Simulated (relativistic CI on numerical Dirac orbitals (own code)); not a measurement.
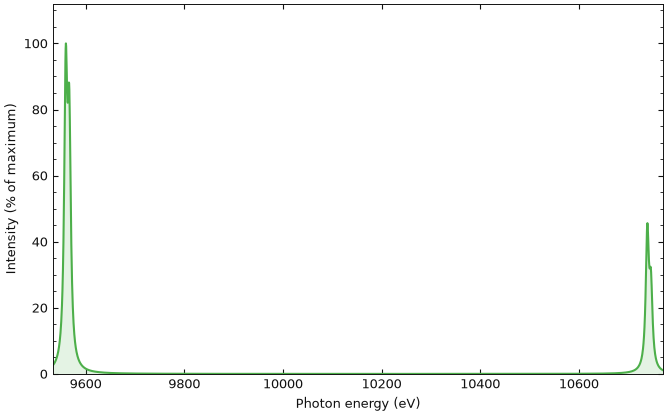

Computed core-level spectrum (absorption) of an ion of charge +4 in a field of Oh symmetry with 10Dq = 57,850 cm⁻¹. Multiplet model: relativistic Dirac–Coulomb–Breit theory, one configuration a step, Slater integrals scaled by 0.8, 10 K, Voigt broadening (Lorentzian 7.5 eV, Gaussian 1 eV full widths), computed with a radial Dirac CI code.

> Identify the element and the shell or line.

L₂,₃ X-ray absorption of Hf⁴⁺ (hafnium, Z = 72), initial configuration [Xe] 4f¹⁴. The main maxima lie at 9560.1 eV (100), 9566.2 eV (88) and 10739.0 eV (46), heights in % of the largest; the centroid is at 9909.8 eV. The lower edge holds 0.71 of the intensity (branching ratio, edges parted at 10153 eV), and the core spin-orbit splitting of the orbitals is 1200 eV. The ground state has S = 0.00.

Caveat: free-ion energies, so absolute edge positions are off by a few eV from solids.
